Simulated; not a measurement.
**CHCl2GeNO: single-point calculation**

System: CHCl2GeNO, multiplicity 3.
Method: UKS revPBE/cc-pVTZ.

The geometry comes from this level: PBE0-D4/def2-TZVP.

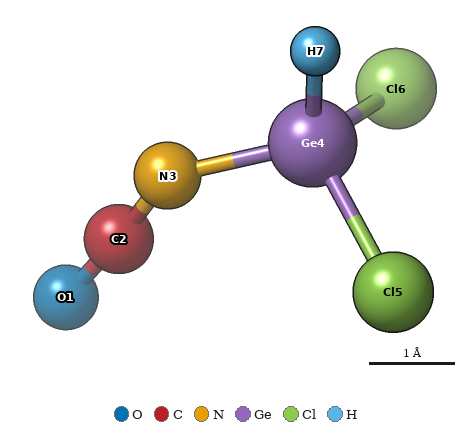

Figure 1. The input geometry (ball-and-stick view, seen at a tilt; atoms are numbered from 1 in the order of the input). Sticks mark near contacts. Bond lengths as drawn: Cl–Ge 2.13 Å, C–N 1.21 Å, C–O 1.16 Å, Ge–H 1.52 Å and Ge–N 1.81 Å.

## Input
```yaml
crystal:
  periodic: [false, false, false]
  atoms:
    - {symbol: O, position_ang: [-0.836960, -2.804820, -0.150812]}
    - {symbol: C, position_ang: [-0.201622, -1.835047, -0.136901]}
    - {symbol: N, position_ang: [0.530950, -0.876316, -0.134193]}
    - {symbol: Ge, position_ang: [0.349666, 0.916527, 0.035055]}
    - {symbol: Cl, position_ang: [-0.929174, 1.625409, -1.514308]}
    - {symbol: Cl, position_ang: [-0.572110, 1.338372, 1.908791]}
    - {symbol: H, position_ang: [1.720550, 1.567775, -0.053333]}
basis:
  gaussian: {orbitals: cc-pVTZ}
magnetization: {spin_polarized: true, initial_magnetization: 2}
hamiltonian: {xc: {name: revPBE}}
scf: {lower_state_search: full}
scf: {max_iter: 3}
```

Run as:
```bash
dft run in.yaml --threads 4 --pin off --events-out ev --progress --plain --max-ram 10444MiB
```

## What the program printed
```
Error: YAML parse error: error: line 16 column 1: duplicate mapping key: scf, set DuplicateKeyPolicy in Options if acceptable
  --> <input>:16:1
   |
14 | hamiltonian: {xc: {name: revPBE}}
15 | scf: {lower_state_search: full}
16 | scf: {max_iter: 3}
   | ^ duplicate mapping key: scf, set DuplicateKeyPolicy in Options if acceptable
```

## What the run reported

| quantity | value |
| --- | --- |
| outcome | refused by the program |
| hardware | 4 threads of AMD EPYC, 23 GiB of memory available, shared host |

This input holds a deliberate fault: key. The program refused the input: “YAML parse error: error: line 16 column 1: duplicate mapping key: scf, set DuplicateKeyPolicy in Options if acceptable --> <input>:16:1 | 14 | hamiltonian: {xc: {name: revPBE}} 15 | scf: {lower_state_search: full} 16 | scf: {max_iter: 3} | ^ duplicate mapping key: scf, set DuplicateKeyPolicy in Options if acceptable”

Run time: the run behind this (7 atoms in its input) lasted 0.05 s of wall time on 4 threads of AMD EPYC 7B13. The machine was shared with other jobs. The program was a development build.
